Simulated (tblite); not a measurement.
# C2H4AlN (SMILES [AlH2][C]1=NC1): GFN2-xTB

We compute a structure relaxation of C2H4AlN. 

The results are computed with tblite 0.8.0.

23 further runs of the same task are left out: 23 set aside as unsound or not needed.

### 1 The structure to begin with

The species is C2H4AlN (8 atoms), meant as a singlet with charge 0. As SMILES, `[AlH2][C]1=NC1`. Geometry: a GFN2-xTB relaxation, a rough one for these elements and not checked as a minimum. The run starts from this shape.

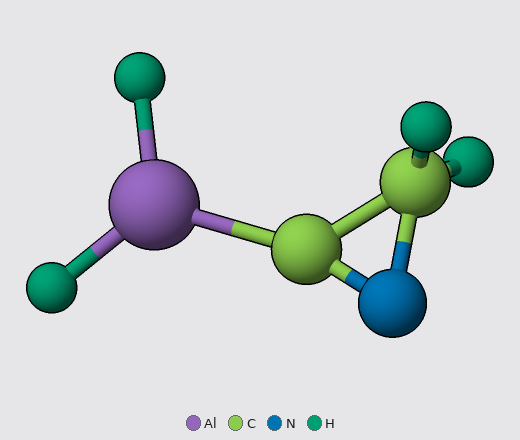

The structure, seen from a chosen angle (aluminium purple, carbon green, nitrogen blue, hydrogen teal).

### 2 A structure relaxation at GFN2-xTB

start.xyz

```xyz
8

Al    -0.622630     1.581810    -0.059060
C      0.293690    -0.041280     0.555400
N      0.939500    -0.903260     1.217050
C      0.481720    -1.390010    -0.083140
H     -1.283070     1.501790    -1.454820
H     -0.713090     2.887950     0.759190
H      1.232120    -1.528680    -0.850920
H     -0.328230    -2.108320    -0.083710
```

xtb_job.py

```python
import json
import numpy as np
from tblite.interface import Calculator
from tblite.interface import symbols_to_numbers
from scipy.optimize import minimize

symbols = list(map(str, np.loadtxt("start.xyz", skiprows=2, usecols=0, dtype=str, ndmin=1)))
numbers = np.array(symbols_to_numbers(symbols))
positions = np.loadtxt("start.xyz", skiprows=2, usecols=(1, 2, 3), ndmin=2) / 0.529177210903

calc = Calculator("GFN2-xTB", numbers, positions, charge=0, uhf=0)
calc.set("verbosity", 0)
calc.set("accuracy", 0.01)
last, frames, energies, grads = [None], [], [], []

def fun(x):
    calc.update(x.reshape(-1, 3))
    last[0] = calc.singlepoint(last[0])
    return float(last[0].get('energy')), last[0].get('gradient').ravel()

def show(x):
    e, g = fun(x)
    frames.append(x.reshape(-1, 3).tolist())
    energies.append(e)
    grads.append(g.reshape(-1, 3).tolist())
    print(f"{len(energies) - 1:4d} {e:16.9f} {np.abs(g).max():12.3e} {np.linalg.norm(g):12.3e}")

print("step      energy/Eh       max grad     grad norm")
show(positions.ravel())
opt = minimize(fun, positions.ravel(), jac=True, method="BFGS", callback=show, options={"gtol": 3e-05, "maxiter": 500})
print("converged:", opt.success, "-", opt.message)
fun(opt.x)
wfn = last[0]
final = opt.x.reshape(-1, 3)
print("final geometry (angstrom)")
for s, p in zip(symbols, final * 0.529177210903):
    print(f"{s:<2} {p[0]:12.6f} {p[1]:12.6f} {p[2]:12.6f}")
print(f"Energy: {wfn.get('energy') * 627.5095:.8f} kcal/mol")
eps = np.atleast_2d(wfn.get("orbital-energies")) * 27.211386
occ = np.atleast_2d(wfn.get("orbital-occupations"))
filled = occ.sum(axis=0) if eps.shape[0] == 1 else occ[0]
homo = np.nonzero(filled > 0.5)[0].max()
print("  MO   occupation   energy/eV")
for i in range(max(0, homo - 4), min(eps.shape[1], homo + 5)):
    print(f"{i + 1:4d} {filled[i]:10.4f} {eps[0, i]:12.4f}")
mu = wfn.get("dipole") * 2.541746
print(f"Dipole moment: {np.linalg.norm(mu):.4f} D, components " + " ".join(f"{c:.4f}" for c in mu))
q = wfn.get("charges")
print("Charges:", " ".join(f"{s}{i + 1}={c:+.4f}" for i, (s, c) in enumerate(zip(symbols, q))))
out = {k: np.asarray(wfn.get(k)).tolist() for k in ("energy", "gradient", "charges", "dipole", "orbital-energies", "orbital-occupations")}
out.update(symbols=symbols, positions=(positions * 0.529177210903).tolist(), final=final.tolist(), frames=frames, step_energies=energies, grads=grads, success=bool(opt.success))
json.dump(out, open("results.json", "w"))
```

On the command line:

```console
$ python xtb_job.py
```

What it wrote:

```text
step      energy/Eh       max grad     grad norm
   0    -10.213508258    3.273e-04    5.740e-04
   1    -10.213508366    1.519e-04    3.318e-04
   2    -10.213508415    7.690e-05    1.512e-04
   3    -10.213508452    6.148e-05    1.237e-04
   4    -10.213508478    5.156e-05    1.239e-04
   5    -10.213508494    4.937e-05    9.600e-05
   6    -10.213508507    4.076e-05    7.554e-05
   7    -10.213508517    3.365e-05    6.986e-05
   8    -10.213508524    2.755e-05    6.551e-05
converged: True - Optimization terminated successfully.
final geometry (angstrom)
Al    -0.622613     1.581622    -0.059066
C      0.293689    -0.041486     0.555511
N      0.939622    -0.903390     1.216660
C      0.481342    -1.389921    -0.083209
H     -1.282946     1.501821    -1.454750
H     -0.712973     2.887761     0.758953
H      1.232169    -1.527962    -0.850597
H     -0.328280    -2.108446    -0.083512
Energy: -6409.07362685 kcal/mol
  MO   occupation   energy/eV
   6     2.0000     -13.5298
   7     2.0000     -11.7376
   8     2.0000     -11.6827
   9     2.0000     -11.6814
  10     2.0000     -10.7611
  11     0.0000      -7.9124
  12     0.0000      -6.5593
  13     0.0000      -5.9487
  14     0.0000      -5.6876
Dipole moment: 2.0097 D, components -1.0368 0.7120 -1.5676
Charges: Al1=+0.3890 C2=-0.0072 N3=-0.1872 C4=+0.0035 H5=-0.1297 H6=-0.1202 H7=+0.0260 H8=+0.0259
```

Run time: 0.7 s. Hardware: 1 thread of Intel Xeon at 2.70GHz, shared host.

The path in brief:

| step | energy from the first frame kept (eV) | largest force (eV/Å) |
| --- | --- | --- |
| 0 | 0.0000 | 0.0199 |
| 1 | 0.0000 | 0.0105 |
| 2 | 0.0000 | 0.0054 |
| 3 | 0.0000 | 0.0036 |
| 4 | 0.0000 | 0.0036 |
| 5 | 0.0000 | 0.0026 |
| 6 | 0.0000 | 0.0023 |
| 7 | 0.0000 | 0.0020 |
| 8 | 0.0000 | 0.0018 |

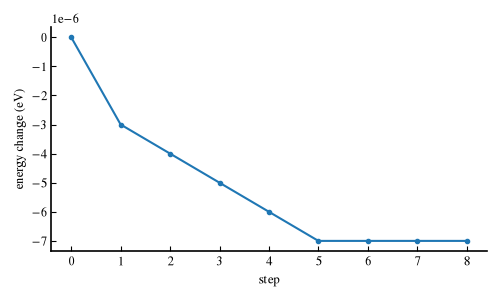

Energy along the run.

### 3 Summary of results

Level: GFN2-xTB.

| quantity | value |
| --- | --- |
| total energy at the end | -10.21351 Eh |
| dipole moment | 2.01 D |
| HOMO energy | -10.76 eV |
| LUMO energy | -7.91 eV |
| HOMO–LUMO gap | 2.85 eV |

In words: At the final geometry: Bond lengths: Al1–C2 1.963 Å, C2–N3 1.264 Å, C2–C4 1.504 Å, N3–C4 1.462 Å, Al1–H5 1.546 Å, Al1–H6 1.544 Å, C4–H7 1.082 Å, C4–H8 1.082 Å. Some angles: Al1–C2–N3 165.1°, Al1–C2–C4 131.8°, N3–C2–C4 63.1°, C2–N3–C4 66.5°, C2–C4–N3 50.4°, C2–Al1–H5 116.1°, C2–Al1–H6 124.1°, C2–C4–H7 120.1°, C2–C4–H8 120.1°, N3–C4–H7 117.1°. The optimisation took 8 steps and changed the energy by -0.000 eV. Mulliken charges run from -0.19 on N3 to +0.39 on Al1.
